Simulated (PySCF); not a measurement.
# C₄H₉NO₂Si (SMILES CC(=O)N/C=C/O[SiH3]): what the fields show

Input

```
{"job": {"kind": "uv", "xc": "B3LYP", "basis": "def2-SVPD", "ip": true, "dynamic": true}, "charge": 0, "multiplicity": 1}
C     -3.290415    -0.247984    -0.469105
C     -1.880907    -0.419795     0.045886
O     -1.540932    -1.330101     0.771881
N     -0.996656     0.536504    -0.387760
C      0.350915     0.509015    -0.042034
C      1.247958     1.417564    -0.449803
O      2.563119     1.420671    -0.138503
Si     3.383310     0.289895     0.795123
H     -3.658994     0.776933    -0.309912
H     -3.331281    -0.459182    -1.549466
H     -3.942148    -0.956255     0.054211
H     -1.332008     1.275021    -0.992703
H      0.601322    -0.338831     0.602088
H      0.968755     2.260326    -1.092355
H      2.813405     0.242349     2.174399
H      4.792765     0.758339     0.820496
H      3.281303    -1.064057     0.173795
```

Run with:

```sh
OMP_NUM_THREADS=1 python probes_run.py task.json out
```

Geometry: PBE0-D3(BJ)/def2-SVP.

These are results of B3LYP/def2-SVPD, SCF density, gas phase in PySCF, not measurements.

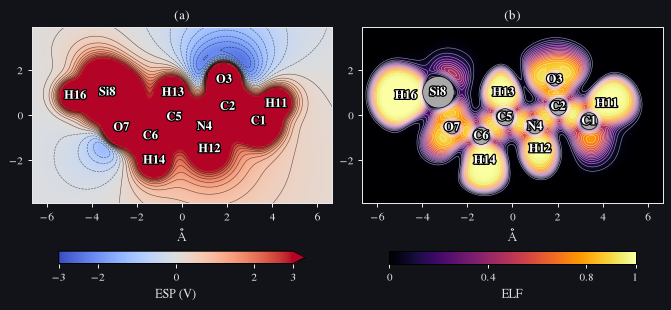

Figure 1. (a) electrostatic potential; (b) ELF on the plane of atoms N4, C5 and H13. Grey discs cover the atomic cores in the ELF map.

Interpret the plot.

Answer. The plane passes through C, O, N, Si and H nuclei.
C–O (1.21 Å): the ELF peaks at about 0.85 between the atoms (a short, multiple covalent bond).
C–C (1.34 Å): the ELF peaks at about 0.95 between the atoms: a short, multiple covalent bond.
C–N (1.37 Å): the ELF peaks at about 0.90 between the atoms: a covalent bond.
Si–O (1.68 Å): the ELF peaks at about 0.90 between the atoms (a shared but strongly polarised pair).
N–H (1.01 Å): the ELF climbs to about 1 towards the hydrogen, as it does in any bond to H: a covalent bond by its length.
The ELF also peaks beside O7 and O3, away from the bonds: lone-pair regions.
In this plane, outside the dense part of the molecule, the potential is most negative (−2.4 V) near O3.

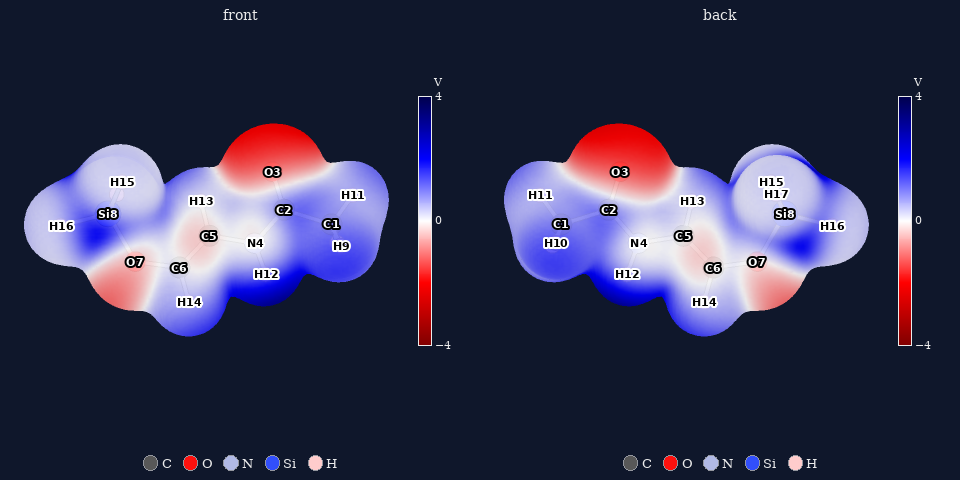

Figure 2. The electrostatic potential painted on the density surface at 0.004 e/bohr³, seen from the front and from behind; red is negative and blue positive.

Which sites attract a positive test charge, and which a negative one?

Answer. A positive charge is drawn to the negative regions and a negative charge to the positive ones. The most negative region (about −2.2 V) lies over O3, the most positive (about +3.0 V) over H12. O3 is a likely acceptor of a hydrogen bond.

How polar is the molecule by this calculation?

Answer. Its dipole moment is 3.16 D.

Time and hardware: the TDDFT B3LYP/def2-SVPD run behind this (17 atoms in its input) needed 2.1 min of wall time on one thread of Arm Neoverse V1, with a peak memory of 1.1 GiB. The host was shared, so the time is rough.
